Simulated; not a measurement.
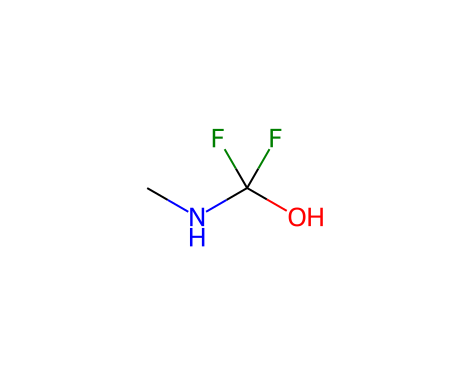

(Drawn from a calculation with the program.)

2D structure.

Give its SMILES.

Answer. CNC(O)(F)F

Give the formula, hydrogens included.

Answer. C2H5F2NO.

Time and hardware: a run of the calculation behind this (11 atoms in its input) needed 16 s of wall time on 4 threads of Arm Neoverse V1. The host was shared with other jobs. The program was a development build.
